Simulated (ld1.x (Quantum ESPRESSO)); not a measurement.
**Pseudopotential generation for Li: ultrasoft, LDA (PW92)**

Aim: build the potential from the settings below, then test how well it stands in for the atom: other configurations, scattering, ghost states and the plane-wave cutoff that it needs.

Program: ld1.x (Quantum ESPRESSO) 7.5. Reference atom: LDA (PW92), scalar-relativistic, spherical and spin-unpolarised. All values are calculated.

## (1) Starting point

The settings as typed:

| Quantity | Value |
| --- | --- |
| element | lithium (Li, Z = 3) |
| type | ultrasoft |
| frozen core | none |
| valence charge | 3 |
| reference configuration | 1s2 2s0.75 2p0.25 |
| partial waves | 1s (bound): rcut 0.90, rcutus 1.05 bohr; 2s (bound): rcut 0.90, rcutus 1.05 bohr; 2p (bound): rcut 3.60, rcutus 4.40 bohr; 2p channel at 0.25 Ry: rcut 3.60, rcutus 4.40 bohr; 3d channel at -0.05 Ry: rcut 3.45, rcutus 4.85 bohr; 3d channel at 0.3 Ry: rcut 3.45, rcutus 4.85 bohr |
| local potential | all-electron potential smoothed inside 2.95 bohr (lloc = -1) |
| core correction | not asked for |
| augmentation charge | PSQ, inside the norm-conserving radii |

The nodes and maxima of the atom's own shells, from an earlier all-electron run, set the scale for the radii.

All-electron outer shells of the reference configuration (LDA (PW92), scalar-relativistic, ld1.x):

| shell | level (eV) | outermost node (bohr) | outermost maximum (bohr) |
| --- | --- | --- | --- |
| 1s | -51.49 | – | 0.36 |
| 2s | -3.01 | 0.84 | 3.12 |
| 2p | -1.26 | – | 3.86 |

## (2) The generation run

Contents of Li.in:

```
 &input
   title='Li', zed=3., rel=1, dft='PW', iswitch=3,
   config='[He] 2s0.75 2p0.25 3d-2',
   nld=3, rlderiv=5.25, eminld=-6.0, emaxld=5.0, deld=0.02
 /
 &inputp
   pseudotype=3, tm=.true., lloc=-1, rcloc=2.95,
   nlcc=.false.,
   which_augfun='PSQ', rmatch_augfun_nc=.true.,
   file_pseudopw='Li.UPF', file_wfcaegen='ae.wfc', file_wfcncgen='nc.wfc', file_beta='beta', file_chi='chi', file_wfcusgen='us.wfc'
 /
6
1S  1  0   2.00   0.00  0.90  1.05  0.0
2S  2  0   0.75   0.00  0.90  1.05  0.0
2P  2  1   0.25   0.00  3.60  4.40  0.0
2P  2  1   0.00   0.25  3.60  4.40  0.0
3D  3  2  -2.00  -0.05  3.45  4.85  0.0
3D  3  2  -2.00   0.30  3.45  4.85  0.0
 &test
   configts(1)='1s2 2s0.75 2p0.25'
 /
```

The run is started by

```
ld1.x < Li.in > Li.out
```

Output in Li.out (without the banner and most projector matrices):

```text
     Program LD1 v.7.5
     --------------------------- All-electron run ----------------------------

     Li
     scalar relativistic calculation

     atomic number is  3.00
     dft =PW   lsd =0 sic =0 latt =0  beta=0.20 tr2=1.0E-14
     Exchange-correlation= PW
                           (   1   4   0   0   0   0   0)
     mesh =1017 r(mesh) =  99.62247 a.u. xmin = -7.00 dx = 0.01250
     1 Ry =  13.60569312 eV, c = 137.03599908

     n l     nl                  e(Ry)          e(Ha)          e(eV)
     1 0     1S 1( 2.00)        -3.7845        -1.8923       -51.4914
     2 0     2S 1( 0.75)        -0.2211        -0.1106        -3.0087
     2 1     2P 1( 0.25)        -0.0927        -0.0463        -1.2606

     final scf error:  2.3E-15 reached in  12 iterations

     Etot =     -14.638658 Ry,      -7.319329 Ha,    -199.169084 eV

     Ekin =      14.447653 Ry,       7.223826 Ha,     196.570328 eV
     Encl =     -33.710447 Ry,     -16.855223 Ha,    -458.653995 eV
     Eh   =       7.911807 Ry,       3.955904 Ha,     107.645624 eV
     Exc  =      -3.287671 Ry,      -1.643835 Ha,     -44.731040 eV

     normalization and overlap integrals

     s(1S/1S) =  1.000000  <r> =   0.5883  <r2> =    0.4756  r(max) =   0.3638
     s(2S/2S) =  1.000000  <r> =   3.9239  <r2> =   18.3972  r(max) =   3.1233
     s(2P/2P) =  1.000000  <r> =   5.0115  <r2> =   31.0302  r(max) =   3.8628

     ------------------------ End of All-electron run ------------------------

     --------------------- Generating US pseudopotential ---------------------

      Generating local potential from pseudized AE potential:
      Matching radius rcloc =   2.9500

      Local pseudo, rcloc= 2.934 Estimated cut-off energy=     2.65 Ry
      Wfc-us  1S rcutus= 1.053  Estimated cut-off energy=    45.38 Ry
      Wfc-us  2S rcutus= 1.053  Estimated cut-off energy=    95.38 Ry
      Wfc-us  2P rcutus= 4.377  Estimated cut-off energy=     3.95 Ry
      Wfc-us  2P rcutus= 4.377  Estimated cut-off energy=     6.13 Ry
      Wfc-us  3D rcutus= 4.837  Estimated cut-off energy=     4.36 Ry
      Wfc-us  3D rcutus= 4.837  Estimated cut-off energy=     4.77 Ry

     Q pseudized with Bessel functions
     Expected ecutrho=     427.3583 due to l1=  0   l2=  2

     ------------------- End of pseudopotential generation -------------------

     [... the all-electron block is printed once more ...]


     Computing logarithmic derivative in   5.24700
     Computing logarithmic derivative in   5.24700
     Computing the partial wave expansion
     R is outside the sphere for l=    0 j= 0.00
     R is outside the sphere for l=    0 j= 0.00
     R is outside the sphere for l=    1 j= 0.00
     R is outside the sphere for l=    1 j= 0.00
     R is outside the sphere for l=    2 j= 0.00
     R is outside the sphere for l=    2 j= 0.00

     ---------------------- Testing the pseudopotential ----------------------

     Li
     scalar relativistic calculation

     atomic number is  3.00   valence charge is  3.00
     dft =PW   lsd =0 sic =0 latt =0  beta=0.20 tr2=1.0E-14
     mesh =1017 r(mesh) =  99.62247 xmin = -7.00 dx = 0.01250

     n l     nl             e AE (Ry)        e PS (Ry)    De AE-PS (Ry)
     1 0     1S   1( 2.00)       -3.78455       -3.78454       -0.00001
     2 0     2S   1( 0.75)       -0.22114       -0.22114       -0.00000
     2 1     2P   1( 0.25)       -0.09265       -0.09265       -0.00000

     eps = 6.7E-18  iter =  4

     Etot =     -14.638658 Ry,      -7.319329 Ha,    -199.169084 eV
     Etotps =   -14.399109 Ry,      -7.199554 Ha,    -195.909855 eV

     Ekin =       5.862962 Ry,       2.931481 Ha,      79.769665 eV
     Encl =     -14.135949 Ry,      -7.067974 Ha,    -192.329377 eV
     Ehrt =       7.624776 Ry,       3.812388 Ha,     103.740358 eV
     Ecxc =      -3.142451 Ry,      -1.571225 Ha,     -42.755222 eV
     Epseu=     -10.608447 Ry,      -5.304224 Ha,    -144.335279 eV

     ---------------------- End of pseudopotential test ----------------------
```

Run time: 1.3 s. Hardware: 1 thread of Neoverse-V1, shared host. This counts the later configuration tests of the new file too.

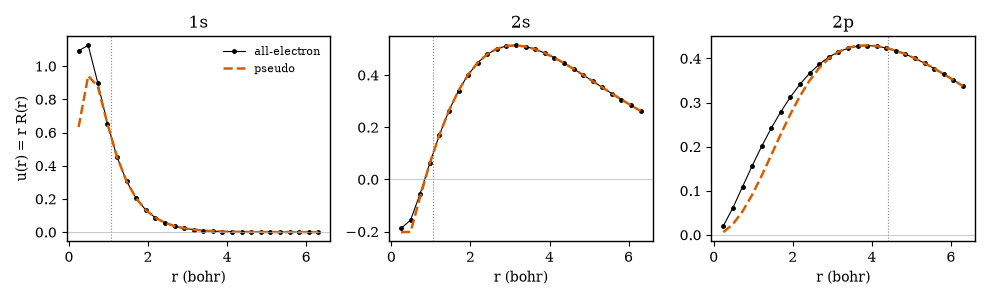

Bound waves of the atom and their pseudo partners (1s, 2s, 2p), with the matching radii dotted. The curves join 26 sampled radii.

## (3) Transferability test

Contents of Li.test.in:

```
 &input
   title='Li', zed=3., rel=1, dft='PW', iswitch=2,
   config='[He] 2s0.75 2p0.25 3d-2'
 /
 &test
   file_pseudo='Li.UPF', nconf=8,
   configts(1)='1s2 2s0.75 2p0.25',
   configts(2)='1s2 2s1 2p0',
   configts(3)='1s2 2s0 2p0',
   configts(4)='1s2 2s0.5 2p0',
   configts(5)='1s1 2s1 2p0',
   configts(6)='1s2 2s0 2p1',
   configts(7)='1s2 2s0.75 2p0.25', lsdts(7)=1,
   configts(8)='1s2 2s1 2p0', lsdts(8)=1
 /
```

The run is started by

```
ld1.x < Li.test.in > Li.test.out
```

Li.test.out, the pseudopotential blocks, each with the warnings that came before it:

```text
     ---------------------- Testing the pseudopotential ----------------------

     Li
     scalar relativistic calculation

     atomic number is  3.00   valence charge is  3.00
     dft =PW   lsd =0 sic =0 latt =0  beta=0.20 tr2=1.0E-14
     mesh =1017 r(mesh) =  99.62247 xmin = -7.00 dx = 0.01250

     n l     nl             e AE (Ry)        e PS (Ry)    De AE-PS (Ry)
     1 0     1S   1( 2.00)       -3.78455       -3.78454       -0.00001
     2 0     2S   1( 0.75)       -0.22114       -0.22114       -0.00000
     2 1     2P   1( 0.25)       -0.09265       -0.09265       -0.00000

     eps = 6.5E-18  iter =  4

     Etot =     -14.638658 Ry,      -7.319329 Ha,    -199.169084 eV
     Etotps =   -14.399109 Ry,      -7.199554 Ha,    -195.909855 eV

     Ekin =       5.862962 Ry,       2.931481 Ha,      79.769665 eV
     Encl =     -14.135949 Ry,      -7.067974 Ha,    -192.329377 eV
     Ehrt =       7.624776 Ry,       3.812388 Ha,     103.740358 eV
     Ecxc =      -3.142451 Ry,      -1.571225 Ha,     -42.755222 eV
     Epseu=     -10.608447 Ry,      -5.304224 Ha,    -144.335279 eV

     ---------------------- End of pseudopotential test ----------------------

     Warning: n=1, l=0 expected 0 nodes, found 1
     ---------------------- Testing the pseudopotential ----------------------

     Li
     [...]
     n l     nl             e AE (Ry)        e PS (Ry)    De AE-PS (Ry)
     1 0     1S   1( 2.00)       -3.75674       -3.75813        0.00139
     2 0     2S   1( 1.00)       -0.21122       -0.21130        0.00008
     2 1     2P   1( 0.00)       -0.08279       -0.08275       -0.00004

     eps = 7.8E-17  iter =  6

     Etot =     -14.670761 Ry,      -7.335380 Ha,    -199.605871 eV
     Etotps =   -14.431227 Ry,      -7.215614 Ha,    -196.346849 eV
     dEtot_ae =      -0.032103 Ry
     dEtot_ps =      -0.032118 Ry,   Delta E=       0.000015 Ry

     [...]
     ---------------------- End of pseudopotential test ----------------------

     ---------------------- Testing the pseudopotential ----------------------

     Li
     [...]
     n l     nl             e AE (Ry)        e PS (Ry)    De AE-PS (Ry)
     1 0     1S   1( 2.00)       -4.38025       -4.38045        0.00019
     2 0     2S   1( 0.00)       -0.47987       -0.47997        0.00010
     2 1     2P   1( 0.00)       -0.33584       -0.33924        0.00340

     eps = 4.7E-16  iter =  5

     Etot =     -14.285865 Ry,      -7.142933 Ha,    -194.369102 eV
     Etotps =   -14.046196 Ry,      -7.023098 Ha,    -191.108233 eV
     dEtot_ae =       0.352792 Ry
     dEtot_ps =       0.352913 Ry,   Delta E=      -0.000121 Ry

     [...]
     ---------------------- End of pseudopotential test ----------------------

     ---------------------- Testing the pseudopotential ----------------------

     Li
     [...]
     n l     nl             e AE (Ry)        e PS (Ry)    De AE-PS (Ry)
     1 0     1S   1( 2.00)       -4.04200       -4.04305        0.00105
     2 0     2S   1( 0.50)       -0.39090       -0.39105        0.00015
     2 1     2P   1( 0.00)       -0.24708       -0.24746        0.00038

     eps = 6.3E-15  iter =  4

     Etot =     -14.520610 Ry,      -7.260305 Ha,    -197.562960 eV
     Etotps =   -14.281017 Ry,      -7.140509 Ha,    -194.303137 eV
     dEtot_ae =       0.118048 Ry
     dEtot_ps =       0.118092 Ry,   Delta E=      -0.000044 Ry

     [...]
     ---------------------- End of pseudopotential test ----------------------

     Warning: n=2, l=1 expected 0 nodes, found 1
     ---------------------- Testing the pseudopotential ----------------------

     Li
     [...]
     n l     nl             e AE (Ry)        e PS (Ry)    De AE-PS (Ry)
     1 0     1S   1( 1.00)       -6.22221       -6.13825       -0.08396  !
     2 0     2S   1( 1.00)       -0.90387       -0.89854       -0.00532  !
     2 1     2P   1( 0.00)       -0.74610       -0.86477        0.11867  !

     eps = 2.8E-15  iter =  7

     Etot =      -9.717759 Ry,      -4.858880 Ha,    -132.216848 eV
     Etotps =    -9.512001 Ry,      -4.756001 Ha,    -129.417373 eV
     dEtot_ae =       4.920899 Ry
     dEtot_ps =       4.887107 Ry,   Delta E=       0.033791 Ry

     [...]
     ---------------------- End of pseudopotential test ----------------------

     ---------------------- Testing the pseudopotential ----------------------

     Li
     [...]
     n l     nl             e AE (Ry)        e PS (Ry)    De AE-PS (Ry)
     1 0     1S   1( 2.00)       -3.86284       -3.85811       -0.00473
     2 0     2S   1( 0.00)       -0.24563       -0.24518       -0.00045
     2 1     2P   1( 1.00)       -0.11624       -0.11621       -0.00003

     eps = 4.3E-15  iter = 13

     Etot =     -14.541936 Ry,      -7.270968 Ha,    -197.853116 eV
     Etotps =   -14.302537 Ry,      -7.151268 Ha,    -194.595927 eV
     dEtot_ae =       0.096722 Ry
     dEtot_ps =       0.096572 Ry,   Delta E=       0.000150 Ry

     [...]
     ---------------------- End of pseudopotential test ----------------------

     ---------------------- Testing the pseudopotential ----------------------

     Li
     [...]
     n l     nl             e AE (Ry)        e PS (Ry)    De AE-PS (Ry)
     1 0     1S   1( 1.00)       -3.77469       -3.77446       -0.00024
     2 0     2S   1( 0.75)       -0.24108       -0.24108        0.00000
     2 1     2P   1( 0.25)       -0.10730       -0.10716       -0.00014
     1 0     1S   2( 1.00)       -3.76161       -3.76189        0.00029
     2 0     2S   2( 0.00)       -0.15840       -0.15850        0.00010
     2 1     2P   2( 0.00)       -0.04546       -0.04566        0.00020

     eps = 8.0E-15  iter =  7

     Etot =     -14.654616 Ry,      -7.327308 Ha,    -199.386204 eV
     Etotps =   -14.415025 Ry,      -7.207512 Ha,    -196.126405 eV
     dEtot_ae =      -0.015958 Ry
     dEtot_ps =      -0.015916 Ry,   Delta E=      -0.000042 Ry

     [...]
     ---------------------- End of pseudopotential test ----------------------

     ---------------------- Testing the pseudopotential ----------------------

     Li
     [...]
     n l     nl             e AE (Ry)        e PS (Ry)    De AE-PS (Ry)
     1 0     1S   1( 1.00)       -3.74950       -3.75038        0.00088
     2 0     2S   1( 1.00)       -0.23261       -0.23269        0.00008
     2 1     2P   1( 0.00)       -0.09837       -0.09816       -0.00021
     1 0     1S   2( 1.00)       -3.73404       -3.73614        0.00210
     2 0     2S   2( 0.00)       -0.14794       -0.14802        0.00008
     2 1     2P   2( 0.00)       -0.03623       -0.03634        0.00011

     eps = 2.9E-15  iter =  6

     Etot =     -14.688111 Ry,      -7.344056 Ha,    -199.841933 eV
     Etotps =   -14.448574 Ry,      -7.224287 Ha,    -196.582867 eV
     dEtot_ae =      -0.049453 Ry
     dEtot_ps =      -0.049466 Ry,   Delta E=       0.000012 Ry

     [...]
     ---------------------- End of pseudopotential test ----------------------
```

The tests as a table, with energies relative to 1s2 2s0.75 2p0.25. Spin-polarised rows fill open shells by Hund's rule and count from the unpolarised reference. A star marks tests that logged a warning.

```csv
valence configuration,charge,ΔE all-electron (eV),error AE − PS (meV)
1s2 2s1 2p0 *,0,-0.437,+0.2
1s2 2s0 2p0,+1,4.800,-1.6
1s2 2s0.5 2p0,+0.5,1.606,-0.6
1s1 2s1 2p0 *,+1,66.952,+460
1s2 2s0 2p1,0,1.316,+2.0
1s2 2s0.75 2p0.25 (spin-polarised),0,-0.217,-0.6
1s2 2s1 2p0 (spin-polarised),0,-0.673,+0.2
```

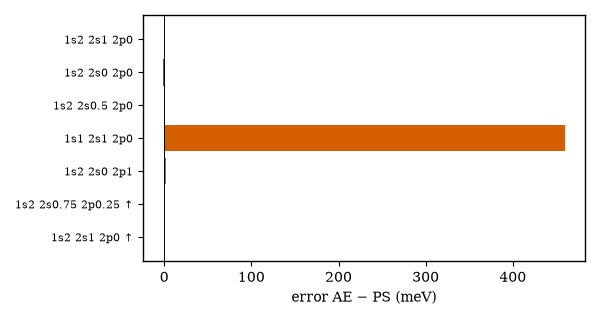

Error of the potential in each test configuration; ↑ marks spin-polarised tests.

## (4) Does it scatter like the atom?

Taken from the files of the generation run. The phase is arctan(r·u′/u) with u = r·R, unwrapped, with energies in Ry. A pole is an energy at which the radial function vanishes at the test radius. The pseudo phase is shifted by a multiple of π to meet the all-electron one at the reference energy. Levels narrower than the energy grid can be missing from the poles. Left out: d, where the overlap operator is not positive , so their phases aren't trusted. The last column is the largest difference on the grid between −1 and +1 Ry.

| channel | radius (bohr) | reference (Ry) | poles AE | poles PS | window around the reference with phases within 0.05 rad (Ry) | largest difference near zero (rad) |
| --- | --- | --- | --- | --- | --- | --- |
| s | 5.25 | -0.22 | -0.07, 1.33, 3.57 | -0.07, 1.33, 3.62 | below 2.2 | 0.008 |
| p | 5.25 | -0.09 | 0.11, 1.28, 3.23 | 0.11, 1.29, 3.49 | below 1.9 | 0.002 |

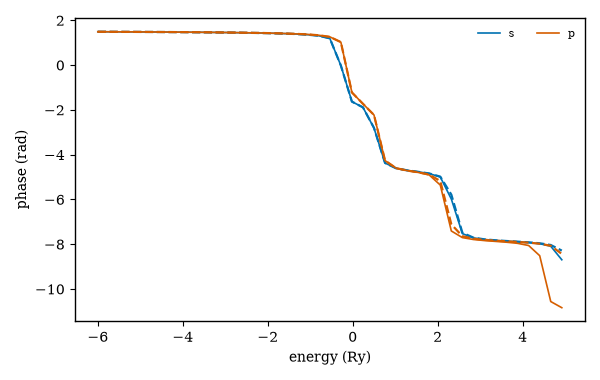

All-electron (solid) and pseudo (dashed) phases against energy.

## (5) Plane-wave convergence, by spherical Bessel functions

This step uses the generator's waves and projectors in a separate script. Basis: spherical Bessel functions vanishing at 20 bohr, q² up to the cutoff; potential fixed at the reference.

No cutoffs are read. The overlap operator is not positive in d (lowest eigenvalue -34.067), so the test is not defined there. The ghost test is not conclusive.

## (6) Summary of results

| quantity | value |
| --- | --- |
| cutoffs | not determined |
| bound ghosts | not determined |
| largest test error (AE − PS), unpolarised tests | +460 meV, for 1s1 2s1 2p0 (one of 2 tests with a warning) |
| largest phase difference near zero energy, channels read | 0.008 rad |
| lowest eigenvalue of the overlap (Bessel basis) | -34.067 (d) |
| density cutoff estimated by the generator | 427 Ry |

What this shows: The overlap operator is not positive definite in d, so a plane-wave run would break down once the basis is large enough. The worst unpolarised test, 1s1 2s1 2p0, is off by 460 meV on 67.0 eV; by total energies transferability rates as poor. That test lies far up in energy; among those under 40 eV, nearer to bonding, the largest error is 2.0 meV. No cutoffs are read. Ghosts could not be judged. Near zero energy the phases of the channels with partial waves that could be evaluated agree within 0.008 rad.
